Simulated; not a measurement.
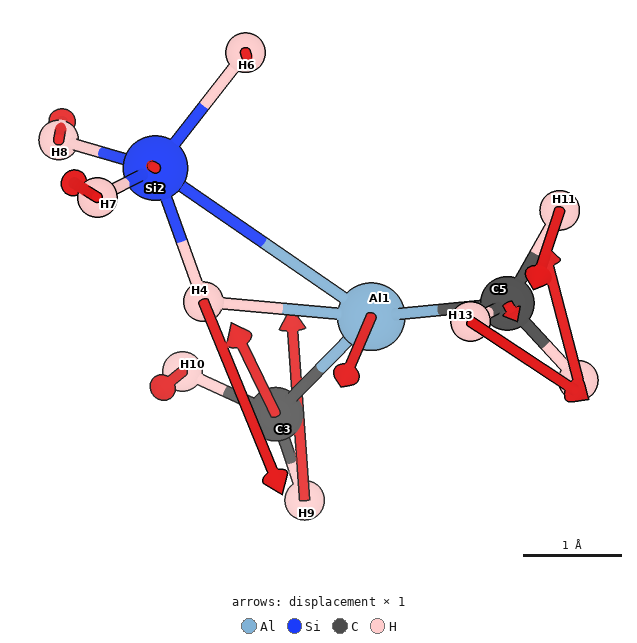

A relaxation of C$_{2}$H$_{9}$AlSi (started from a transition state, displaced along its imaginary mode). The starting structure is drawn; red arrows show the displacements, at their true length. The two geometries are superimposed by the best rigid fit.

The picture is a ball-and-stick view, seen from a free direction.

The calculation used RKS PBE0-D4/def2-TZVP. Settings: force threshold 0.005 eV/Å; at most 200 steps.

> Describe the change and its energy.

The largest move after the best rigid fit is that of an H atom, 2.56 Å. Largest moves by element: H 2.56 Å, Al 1.31 Å, C 1.29 Å, Si 0.90 Å. Near-neighbour distances that change, for instance: H–Si 1.481 → 4.178 Å, C–Si 3.478 → 1.864 Å, Al–Si 2.832 → 3.190 Å, Al–H 1.835 → 1.592 Å. New bonds form, among them: C–Si (3.48 → 1.86 Å). Bonds break, among them: H–Si (1.48 → 4.18 Å). Bond angles that change, for instance: C–Al–H 75.9° → 118.8°, C–Al–C 150.1° → 120.9°, Al–C–H 129.0° → 109.4°. After 82 accepted moves (88 points after the start) the energy has fallen by 2.961 eV. The largest force component goes from 1 to 0.0044 eV/Å. The line search rejected the trial steps at points 7, 45, 53, 61, 63, 81 of the run, counted from 0. The forces were under the threshold at step 79 (counted from 0), but the run went on from there.

A run of the PBE0-D4/def2-TZVP calculation behind this (13 atoms in its input) took 6.8 min (wall time) on 4 threads of Arm Neoverse N1. Command: `dft run in.yaml --threads 4 --pin off --events-out ev --progress --plain --max-ram 9574MiB`. The host was shared, and the program was a development build.
